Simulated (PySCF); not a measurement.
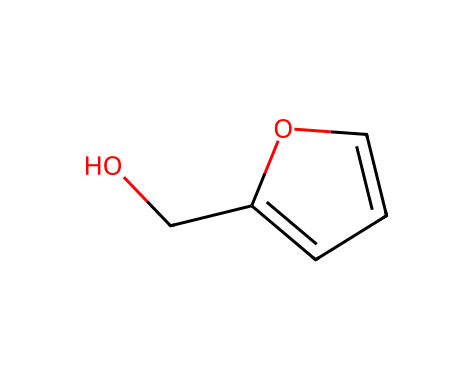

Give its SMILES.

OCc1ccco1

Give the formula, hydrogens included.

C5H6O2.

An optimisation with GFN2-xTB gave a structure of which point group?

C1. Other conformers may differ.

More results for the same structure follow; atom numbers are the same in all pictures, views and colours differ. The computed structure is the end point of a GFN2-xTB optimisation. No frequency run is at hand to confirm it as a minimum.

**Shape**

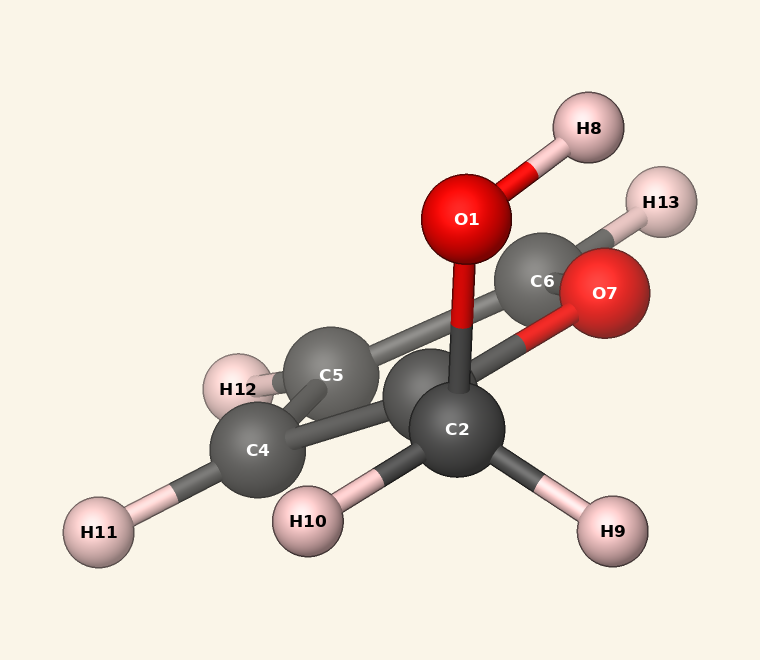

C3 lies behind C2. The molecule seen nearly along the C2–C3 bond, C2 in front. Atoms fade into the background with distance from the viewer. No frequency run is at hand to confirm it as a minimum.

What is the torsion angle O1–C2–C3–O7? The sign is positive where the front bond must turn clockwise to cover the back bond.

65°, synclinal (gauche).

**Charges**

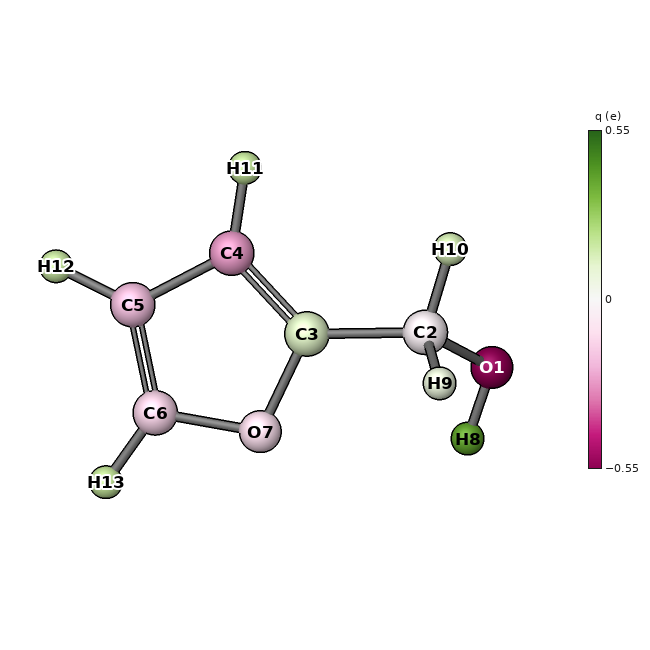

Atoms are coloured by their ESP-fitted charges. No frequency run is at hand to confirm it as a minimum. Level of theory: PBE0/pcSseg-1, gas phase (PySCF 2.14.0).

List the ESP-fitted charges.

| atom | value (e) |
| --- | --- |
| O1 | −0.55 |
| C2 | −0.03 |
| C3 | 0.12 |
| C4 | −0.26 |
| C5 | −0.19 |
| C6 | −0.14 |
| O7 | −0.11 |
| H8 | 0.39 |
| H9 | 0.07 |
| H10 | 0.15 |
| H11 | 0.18 |
| H12 | 0.17 |
| H13 | 0.18 |

**Dipole moment**

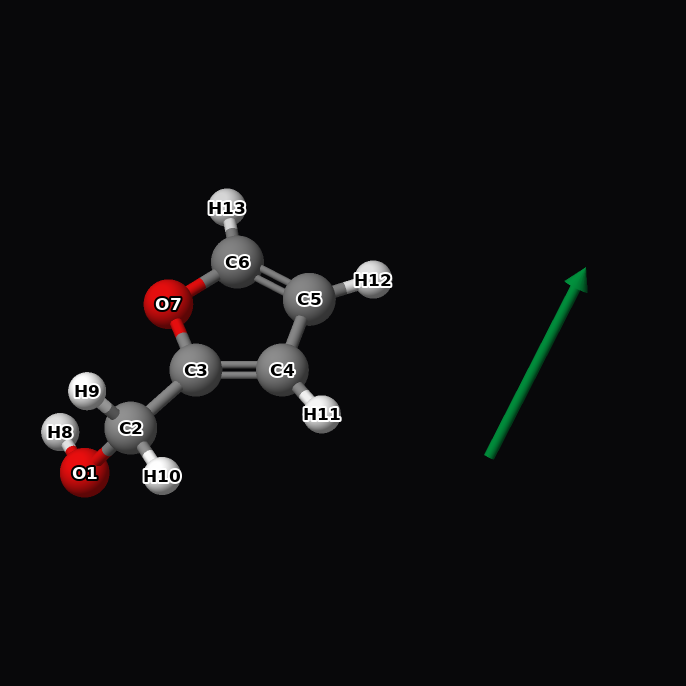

The arrow beside the molecule shows the direction of the dipole moment, from the negative to the positive end (its length means nothing). No frequency run is at hand to confirm it as a minimum. Method: PBE0/pcSseg-1, gas phase (PySCF 2.14.0).

How large is the dipole moment?

1.63 D; it points from the side of O1 to the side of H12, H13 (the outermost atoms at the two ends).

**NMR shielding**

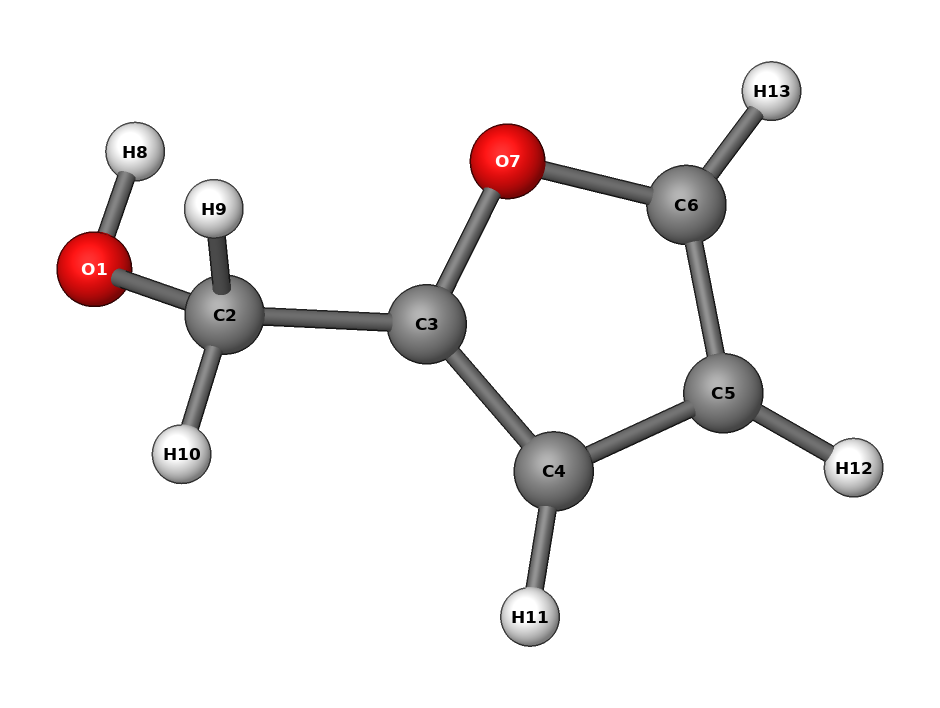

The questions are on isotropic NMR shieldings of the O atoms. No frequency run is at hand to confirm it as a minimum. Level of theory: GIAO PBE0/pcSseg-1 NMR shielding, non-relativistic, gas phase (PySCF 2.14.0).

Give the isotropic NMR shieldings of the O atoms atom by atom.

```
atom  σ (ppm)
  O1    294.1
  O7     38.1
```

Time and hardware: the PBE0/pcSseg-1 NMR shielding run behind this (13 atoms in its input) needed 11 s of wall time on one thread (processor not recorded).
